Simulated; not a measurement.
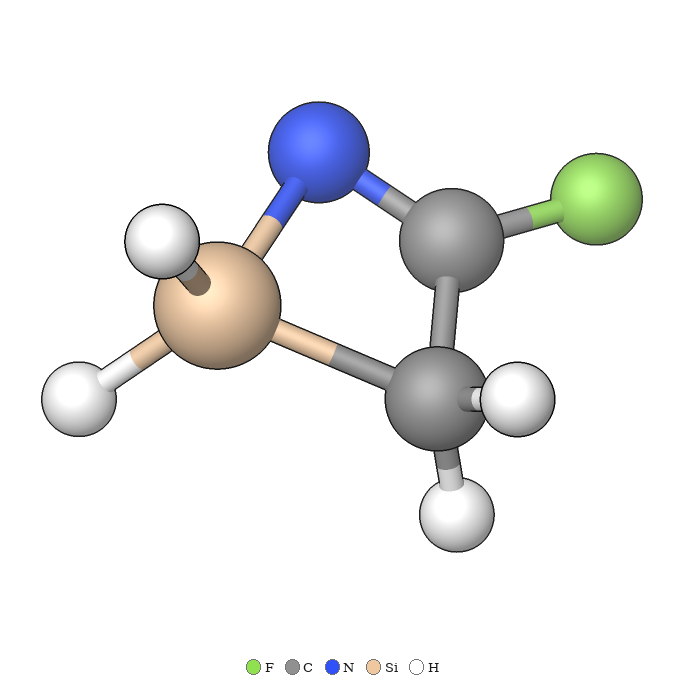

The structure as it stands in the input.

Input:

```yaml
crystal:
  periodic: [false, false, false]
  atoms:
    - {symbol: F, position_ang: [1.531090, -1.747784, 0.691667]}
    - {symbol: C, position_ang: [0.840575, -0.760029, 0.133343]}
    - {symbol: N, position_ang: [1.197753, -0.177164, -0.931596]}
    - {symbol: Si, position_ang: [-0.261065, 0.832500, -0.778196]}
    - {symbol: C, position_ang: [-0.438098, -0.267512, 0.753784]}
    - {symbol: H, position_ang: [0.008925, 2.271886, -0.551487]}
    - {symbol: H, position_ang: [-1.253122, 0.647615, -1.863437]}
    - {symbol: H, position_ang: [-1.230165, -1.016367, 0.785144]}
    - {symbol: H, position_ang: [-0.307493, 0.170655, 1.743779]}
basis:
  gaussian: {orbitals: "6-31G*"}
hamiltonian: {xc: {name: r2SCAN}, dispersion: d3bj}
md: {timestep: 1 fs, n_steps: 20, ensemble: nve, temperature: 700, initial_velocities: maxwell_boltzmann, seed: 812}
```

It was started with:

```sh
dft run in.yaml --threads 2 --pin off --events-out ev --progress --plain --max-ram 4352MiB
```

What the program printed (its end):

```
mean field -14218.13349583 eV, -522.5067685747 hartree, gradient 1.6e-5 eV, S^2 0.000000; 1 other end points of the search recorded, 0 dependent functions left out
the calculation of the forces begins
reference -14218.13350366 eV, -522.5067688624 hartree; 23, 23 occupied and 64, 64 virtual orbitals, 1012 factors
md step    20: t =    20.00 fs  T =   387.4 K  F+E_penalty+E_count = -14218.18244106 eV  E_kin = 0.350524 eV  conserved = -14217.83191697 eV  (51 SCF iters, 3 dispersion substeps)
Total energy: -14218.18244889 eV, -522.5085675665 hartree
Atom 0 at     1.519346    -1.786448     0.695406 Å, force     0.275187     0.381318    -0.188093 eV/Å
Atom 1 at     0.888923    -0.722946     0.148211 Å, force    -1.291812    -0.882081     0.466118 eV/Å
Atom 2 at     1.211874    -0.164483    -0.944418 Å, force     0.290845     0.301346    -0.006758 eV/Å
Atom 3 at    -0.285688     0.836969    -0.797754 Å, force     0.317484     0.353459     0.284507 eV/Å
Atom 4 at    -0.431554    -0.280481     0.802010 Å, force     0.386832     0.135209    -3.182834 eV/Å
Atom 5 at    -0.009164     2.313166    -0.394864 Å, force    -0.306964    -0.917924    -0.603361 eV/Å
Atom 6 at    -1.160676     0.607138    -2.036596 Å, force     0.285908     0.299755     0.803125 eV/Å
Atom 7 at    -1.257646    -0.984186     0.775909 Å, force     0.070693    -0.389412     0.453468 eV/Å
Atom 8 at    -0.297291     0.278336     1.670389 Å, force    -0.028173     0.718330     1.973829 eV/Å
Dipole moment:    -0.556968     0.222802     0.220235 e Å
```

The run converged.

Run time: the run behind this (9 atoms in its input) took 64 s of wall time on 2 threads of Arm Neoverse V1. The host was shared with other jobs. The program was a development build.
